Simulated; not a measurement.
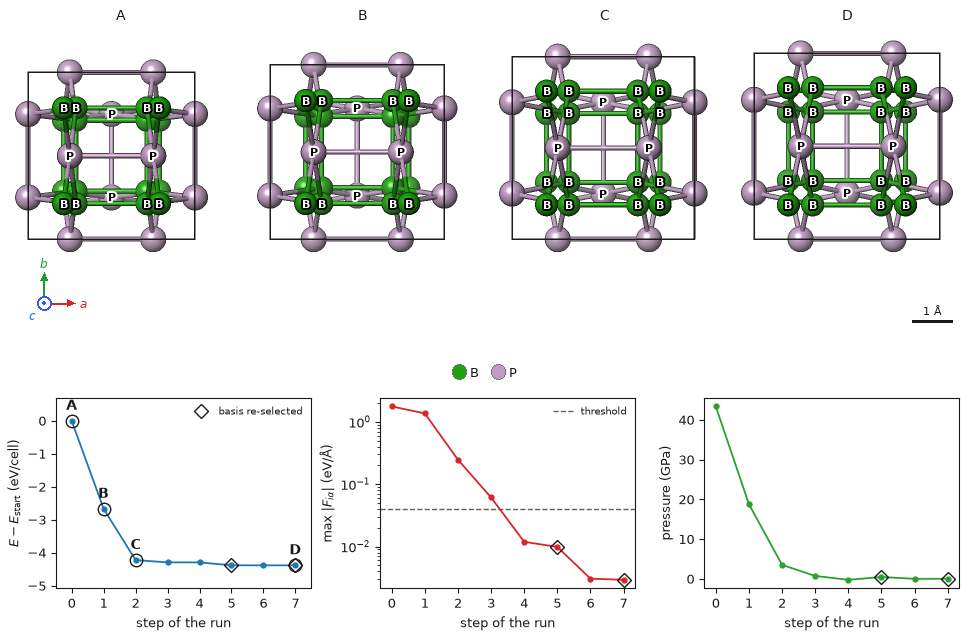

Frames of a relaxation of solid B2P (a generated structure, set up in I4_1/amd) (coarse preliminary run), marked on the history of the run. The picture is a ball-and-stick view of the conventional cell (2 times the calculation's cell), seen along the c axis. Lengths and directions refer to the drawn axes.

Method: DFT PBE, scalar-relativistic, plane waves, PAW. Set-up: plane-wave cutoff 420 eV; k-point mesh 6 × 6 × 6; occupations gaussian; smearing width 0.1 eV; no spin polarisation; cell and atoms relaxed; force threshold 0.04 eV/Å; at most 70 steps.

**What happens along the run?**

The energy falls by 4.379 eV per cell of the calculation in 5 accepted moves (7 points after the start). Largest force component: 1.8 eV/Å at the start, 0.0029 eV/Å at the end. Pressure: 43.40 GPa at the start and 0.03 GPa at the end. The SCF was repeated twice at an unchanged geometry on a basis and grid sized afresh for the cell, which shifted the energy by 87.2 meV per cell of the calculation at most. The largest moves relative to the cell, 0.19 Å, are those of B atoms. P stays in place. The drawn cell changes as follows: a = b 4.234 → 4.714 Å (+11.3 %), c 11.547 → 11.226 Å (−2.8 %); the volume changes by +20.5 %. Among the contacts that change: P–P 2.117 → 2.357 Å, B–P 1.894 → 2.067 Å, B–B 1.803 → 1.742 Å. Among the angles between lasting bonds that change: P–B–P 118.3° → 104.3°, B–P–B 100.1° → 88.1°, B–P–B 79.9° → 91.9°. The space group stays I4_1/amd (No. 141). The run took 29 s on 1 thread of Intel(R) Xeon(R) 6975P-C (Granite Rapids), on a shared host, peak memory 0.45 GiB. Energy changes below include the shifts from bases selected anew. From step 0 to 1: B atoms move most (0.05 Å), volume +9.0 %, energy −2.668 eV per cell of the calculation. From step 1 to 2: B atoms move most (0.10 Å), volume +7.7 %, energy −1.552 eV per cell of the calculation. From step 2 to 7: B atoms move most (0.03 Å), volume +2.6 %, energy −0.159 eV per cell of the calculation.

```tsv
step	E − E(0), meV/atom	largest force component, eV/Å	pressure, GPa	volume, Å³/atom	note
0	0.00	1.7693	43.40	8.624	
1	-222.34	1.3652	18.81	9.403	
2	-351.66	0.2469	3.54	10.129	
3	-357.38	0.0612	0.75	10.307	
4	-357.54	0.0119	-0.22	10.367	
5	-364.81	0.0098	0.48	10.367	same geometry, new basis
6	-364.92	0.0031	0.03	10.395	
7	-364.95	0.0029	0.03	10.395	same geometry, new basis
```
